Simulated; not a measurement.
# HF/def2-TZVP run of CH6Si (methylsilane)

What is the electronic atomisation energy of CH6Si (methylsilane) at HF/def2-TZVP? 

Program for the calculation: unnamed code.

45 further runs of the same task are left out: 45 set aside as unsound or not needed.

## (1) Starting point

The species is CH6Si (8 atoms), meant as a singlet with charge 0. SMILES: `C[SiH3]`. Geometry: relaxed at PBE0-D4/def2-TZVP.

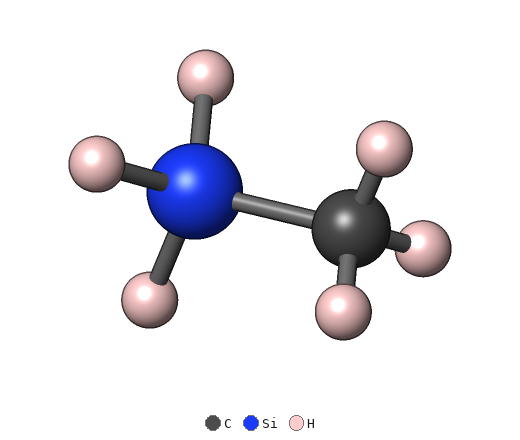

Viewed from a chosen angle; carbon dark grey, silicon blue, hydrogen pink.

## (2) The energy at HF/def2-TZVP

The input, input.yaml:

```yaml
crystal:
  periodic: [false, false, false]
  atoms:
    - {symbol: C, position_ang: [-0.181500, 0.239740, -0.940300]}
    - {symbol: Si, position_ang: [0.162420, -0.214550, 0.841500]}
    - {symbol: H, position_ang: [-1.240470, 0.112510, -1.175580]}
    - {symbol: H, position_ang: [0.395470, -0.391420, -1.619800]}
    - {symbol: H, position_ang: [0.086600, 1.280720, -1.133860]}
    - {symbol: H, position_ang: [-0.624960, 0.646220, 1.765390]}
    - {symbol: H, position_ang: [1.605560, -0.040010, 1.159870]}
    - {symbol: H, position_ang: [-0.203110, -1.633210, 1.102780]}
basis:
  gaussian:
    orbitals: def2-TZVP
hamiltonian:
  xc: hf
accuracy: high
output:
  orbitals: {seedname: orbitals}
```

On the command line:

```bash
$ dft run input.yaml --threads 1 --pin off --max-ram 3480MiB --events-out events.jsonl --progress --plain --runs-dir runs
```

Log:

```text
Warning: RAYON_NUM_THREADS=1 ignored (pool sized by the plan → 1); use --threads N
Functional definition: HF
  name "HF"
  exchange = exact_x
  correlation = 0
1981 factors; integrals over basis functions are off by at most 3.8e-9 eV
mean field evaluation 1: about -8986.6827 eV, gradient 2.4e1 eV
mean field evaluation 2: about -8986.6914 eV, gradient 2.4e1 eV
mean field evaluation 4: about -8988.4359 eV, gradient 2.3e0 eV
mean field evaluation 8: about -8988.4615 eV, gradient 3.4e-4 eV
mean field -8988.46152488 eV, -330.3198684411 hartree, gradient 2.7e-8 eV, S^2 0.000000; 0 other end points of the search recorded, 0 dependent functions left out
reference -8988.46152488 eV, -330.3198684411 hartree; 13, 13 occupied and 91, 91 virtual orbitals, 1981 factors
Total energy: -8988.46152488 eV, -330.3198684411 hartree
```

It took 2.9 s on 1 thread of Arm Neoverse V2, shared host; peak memory 0.25 GiB.

## (3) The C atom

The input, run.yaml:

```yaml
basis:
  gaussian:
    orbitals: def2-TZVP
crystal:
  periodic: [false, false, false]
  atoms:
    - {symbol: C, position_ang: [0.000000, 0.000000, 0.000000]}
magnetization:
  spin_polarized: true
  initial_magnetization: 2
hamiltonian:
  xc: hf
accuracy: high
```

Run the same way, it converges to -37.69248 Eh (log not shown).

## (4) The H atom at the same level

The input, input.yaml:

```yaml
crystal:
  periodic: [false, false, false]
  atoms:
    - {symbol: H, position_ang: [0.000000, 0.000000, 0.000000]}
basis:
  gaussian:
    orbitals: def2-TZVP
accuracy: high
hamiltonian:
  xc: hf
magnetization:
  spin_polarized: true
  initial_magnetization: 1
```

Run the same way, it converges to -0.49981 Eh (log not shown).

## (5) The Si atom

The input, run.yaml:

```yaml
crystal:
  periodic: [false, false, false]
  atoms:
    - symbol: Si
      position_ang: [0.000000, 0.000000, 0.000000]
basis:
  gaussian:
    orbitals: def2-TZVP
magnetization:
  spin_polarized: true
  initial_magnetization: 2
hamiltonian:
  xc: hf
accuracy: high
```

Run the same way, it converges to -288.85079 Eh (log not shown).

## (6) Outcome

At HF/def2-TZVP:

```
                     quantity          value
       molecule: total energy  -330.31987 Eh
        molecule: HOMO energy      -12.43 eV
        molecule: LUMO energy        3.22 eV
      molecule: HOMO–LUMO gap       15.65 eV
         C atom: total energy   -37.69248 Eh
                 C atom: ⟨S²⟩          2.010
         H atom: total energy    -0.49981 Eh
                 H atom: ⟨S²⟩          0.750
        Si atom: total energy  -288.85079 Eh
                Si atom: ⟨S²⟩          2.015
electronic atomisation energy      21.163 eV
```

In words: Taking the molecule apart into free atoms costs 21.16 eV (2042 kJ/mol), before zero-point energy and without spin-orbit coupling. Hartree–Fock lacks the correlation of the bonding pairs, which as a rule makes this value much too low; in minimal bases other errors can mask that.
